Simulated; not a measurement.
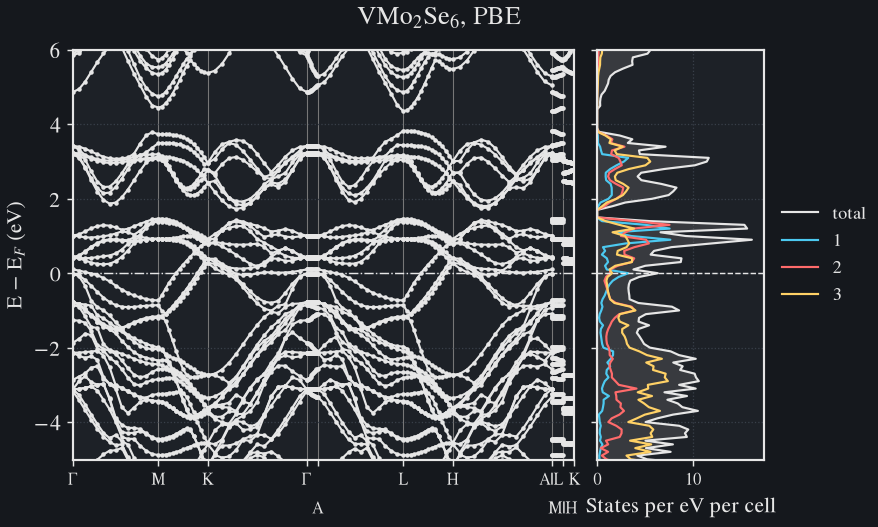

Band structure and density of states. Energies are counted from the Fermi level. The partial curves are projected on Löwdin-orthogonalised atomic shells.

Calculation on VMo$_{2}$Se$_{6}$, space group P-3m1, 9 atoms in the cell; a = 3.31 Å, b = 3.31 Å, c = 21.44 Å, α = 90.00°, β = 90.00°, γ = 120.00°.

DFT PBE, scalar-relativistic, plane waves, PAW, no spin polarisation, 12×12×2 k mesh, Gaussian smearing of 0.1 eV.

The numbered curves are projections. Which is which? The candidates: Mo 4d, Se 4p, V 3d.

Answer. 1 is V 3d; 2 is Mo 4d; 3 is Se 4p.

Metal, semiconductor or insulator?

Answer. A metal: 3 bands cross the Fermi level along this path.

The run has no spin polarisation, so a magnetic state may lie lower. The structure is an invented one, so it need not be a known or stable phase.

Run time: the PBE single point behind this (9 atoms in its input) took 7.3 min of wall time on one thread of Intel Xeon at 2.5 GHz (Skylake/Cascade Lake), with a peak memory of 1.5 GiB. The host was shared, so the time is rough. The program was a development build.
